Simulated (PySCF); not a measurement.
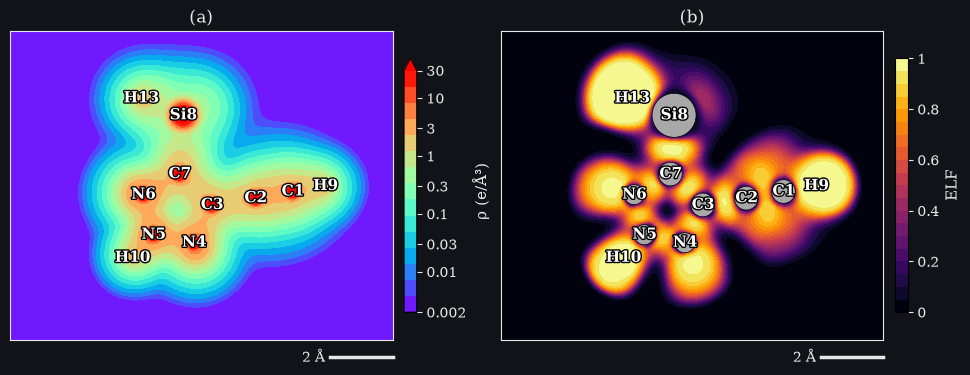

Figure. C4H5N3Si. (a) total electron density; (b) ELF on the plane of atoms N5, N6 and C7. Grey discs cover the atomic cores in the ELF map.

Geometry: GFN2-xTB.

Method: PBE0/pcSseg-1, SCF density, gas phase, non-relativistic (PySCF 2.14.0).

```xyz
13

C    -1.6592   -2.3830    0.3353
C    -0.6937   -1.6845    0.1908
C     0.4154   -0.8412    0.0210
N     1.6708   -1.2679   -0.0660
N     2.3738   -0.1691   -0.2151
N     1.6800    0.9476   -0.2320
C     0.4161    0.5784   -0.0847
Si   -1.0098    1.7903   -0.0390
H    -2.4957   -3.0025    0.4618
H     3.3781   -0.1857   -0.3098
H    -1.6948    1.6289    1.2463
H    -1.9205    1.4535   -1.1365
H    -0.4648    3.1356   -0.1898
```

Q: Read the bonding off the picture.

A: The section cuts through C, N, Si and H sites. C–C (1.20 Å): the density is about 2.7 e/Å³ at the midpoint; the ELF peaks at about 0.85 between the atoms; a multiple bond. N–N (1.31 Å): ρ at the midpoint is about 2.7 e/Å³; the ELF peaks at about 0.90 between the atoms: localised, covalent bonding. C–N (1.32 Å): ρ is about 2.5 e/Å³ halfway; the ELF peaks at about 0.90 between the atoms (a covalent bond). C–Si (1.87 Å): the density is about 0.94 e/Å³ at the midpoint; the ELF peaks at about 1 between the atoms, as expected for localised, covalent bonding. N–H (1.01 Å): ρ is about 3 e/Å³ halfway; the ELF climbs to about 1 towards the hydrogen, as it does in any bond to H; an ordinary covalent bond to hydrogen. The ELF also peaks beside N4 and N6, away from the bonds: lone-pair regions.

Cost: the PBE0/pcSseg-1 NMR shielding run behind this (13 atoms in its input) took 83 s of wall time on one thread (processor not recorded).
